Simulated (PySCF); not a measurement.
## Electronic structure of C₆H₄BrNS in real space

Input file:

```
{"job": {"kind": "uv", "xc": "wB97X-D", "basis": "def2-SVPD", "nstates": 8, "ntriplets": 3}, "charge": 0, "multiplicity": 1}
Br     2.427351    -2.231313     0.275514
C      1.583772    -0.541775     0.111538
C      2.248177     0.642730     0.053132
S      1.193989     2.013097    -0.097829
C     -0.189580     0.973274    -0.083111
C     -1.594135     1.020172    -0.150999
C     -2.015797    -0.282572    -0.072036
N     -0.943702    -1.120517     0.040101
C      0.185490    -0.366912     0.034879
H      3.307736     0.798218     0.090037
H     -2.210893     1.889735    -0.245153
H     -3.014879    -0.670331    -0.088347
H     -0.981916    -2.123319     0.114545
```

Launched as:

```sh
OMP_NUM_THREADS=1 python probes_run.py task.json out
```

Geometry: GFN2-xTB.

These are results of PySCF 2.14.0, wB97X-D/def2-SVPD, SCF density, gas phase, not measurements.

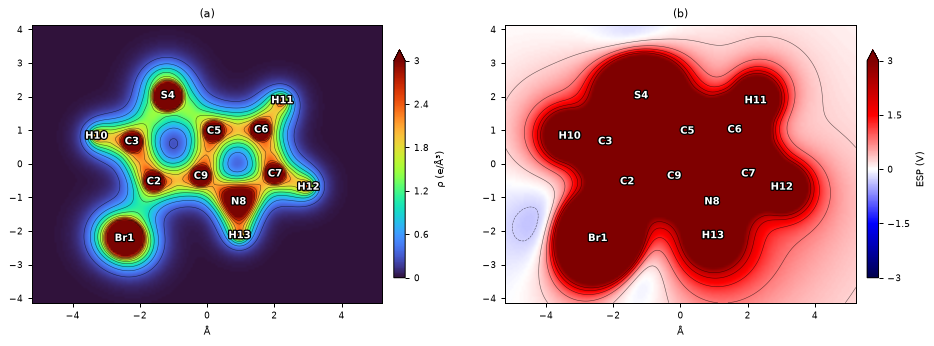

Figure 1. (a) total electron density; (b) electrostatic potential on the molecular plane.

Interpret the plot.

The plane passes through Br, C, S, N and H nuclei. C–N (1.36 Å): ρ is about 2.3 e/Å³ halfway. C–C (1.36 Å): ρ is about 2.2 e/Å³ halfway. C–S (1.73 Å): ρ at the midpoint is about 1.4 e/Å³. C–Br (1.90 Å): the density is about 1.1 e/Å³ at the midpoint. N–H (1.01 Å): ρ is about 2.9 e/Å³ halfway. In this plane, outside the dense part of the molecule, the potential is most negative (−0.3 V) near Br1.

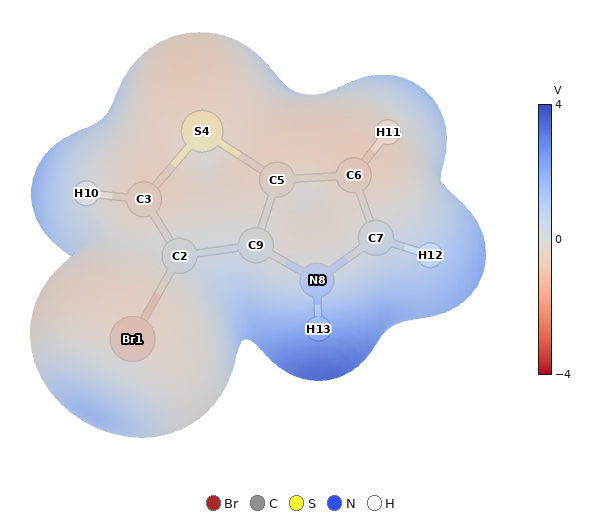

Figure 2. The molecular electrostatic potential painted on the density surface at 0.004 e/bohr³, seen at a tilt; red is negative and blue positive.

Which sites attract a positive test charge, and which a negative one?

A positive charge is drawn to the negative regions and a negative charge to the positive ones. The most negative region (about −0.7 V, or −16 kcal/mol for a unit charge) lies over S4, C6 and C7, the most positive (about +3.2 V, or +74 kcal/mol for a unit charge) over H13. Br1 shows a σ-hole: about +1.5 V, or +35 kcal/mol for a unit charge at the tip opposite its bond, against about −0.3 V on its flanks.

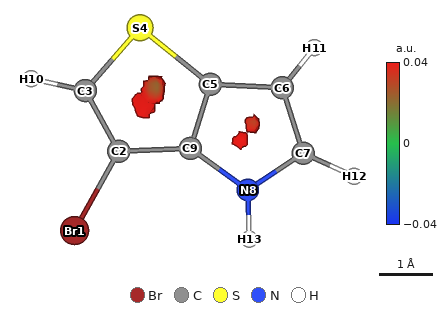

Figure 3. Non-covalent interaction (NCI) plot: the surface where the reduced density gradient is 0.6, for densities under 0.05 a.u., coloured by sign(λ₂)ρ; seen at a tilt.

What holds or crowds the atoms apart from the covalent bonds?

Inside the ring or cage of C5, C6, C7, N8 and C9: steric crowding (red) (×2); inside the ring or cage of C2, C3, S4, C5 and C9: steric crowding (red).

Timing: the TDDFT wB97X-D/def2-SVPD run behind this (13 atoms in its input) took 72 s (wall time) on one thread of Arm Neoverse V1, with a peak memory of 1.2 GiB. The host was shared with other jobs, which can slow a run.
